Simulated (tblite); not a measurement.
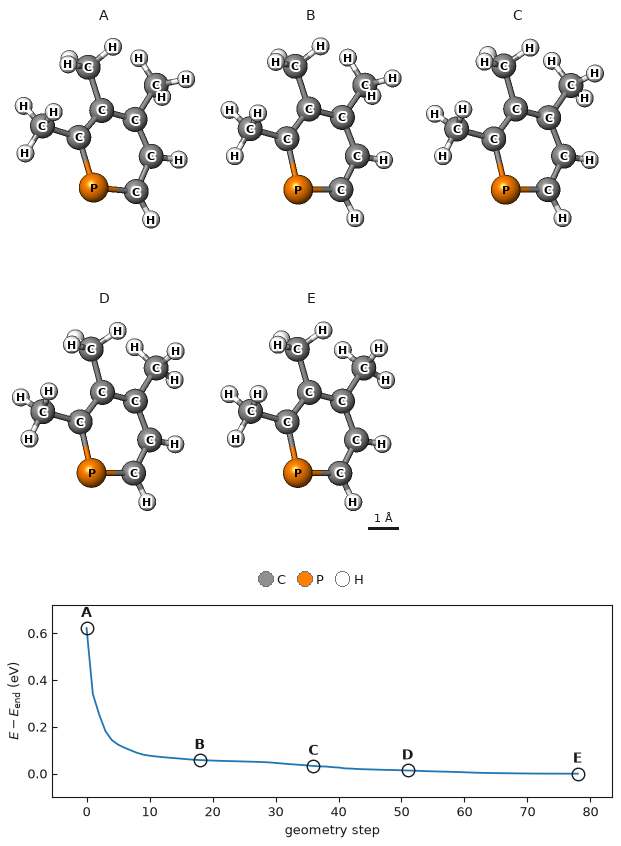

Frames of a relaxation of C8H11P, marked on the history of the run. A ball-and-stick model, seen at a tilt.

Method: GFN2-xTB geometry optimisation, gas phase (tblite 0.8.0). 

### What happens along the run?

After 78 geometry steps the energy has fallen by 0.622 eV. The largest move after the best rigid fit is that of an H atom, 0.69 Å. Largest moves by element: H 0.69 Å, C 0.13 Å, P 0.12 Å. Near-neighbour distances that change, for instance: C–H 1.128 → 1.087 Å, C–C 1.354 → 1.389 Å, C–H 1.111 → 1.084 Å, C–C 1.376 → 1.402 Å. Bond angles that change, for instance: C–P–C 109.0° → 100.7°, C–C–P 116.6° → 124.7°, H–C–H 115.6° → 107.9°. Groups turn about C–C by about 40°. Cost: 1 s on 1 thread of Arm Neoverse N1 (shared host). From step 0 to 18: an H atom moves most (0.14 Å), energy −0.564 eV. From step 18 to 36: an H atom moves most (0.27 Å), energy −0.025 eV. From step 36 to 51: an H atom moves most (0.26 Å), energy −0.019 eV. From step 51 to 78: an H atom moves most (0.20 Å), energy −0.014 eV.

| step | E − E(0), eV |
| --- | --- |
| 0 | 0.0000 |
| 1 | -0.2819 |
| 2 | -0.3695 |
| 3 | -0.4407 |
| 4 | -0.4785 |
| 5 | -0.4980 |
| 6 | -0.5112 |
| 7 | -0.5224 |
| 8 | -0.5331 |
| 9 | -0.5411 |
| 10 | -0.5456 |
| 14 | -0.5561 |
| 17 | -0.5627 |
| 21 | -0.5674 |
| 24 | -0.5696 |
| 28 | -0.5727 |
| 31 | -0.5788 |
| 35 | -0.5871 |
| 39 | -0.5945 |
| 42 | -0.6007 |
| 46 | -0.6050 |
| 49 | -0.6071 |
| 53 | -0.6107 |
| 57 | -0.6138 |
| 60 | -0.6165 |
| 64 | -0.6196 |
| 67 | -0.6207 |
| 71 | -0.6218 |
| 74 | -0.6222 |
| 78 | -0.6224 |
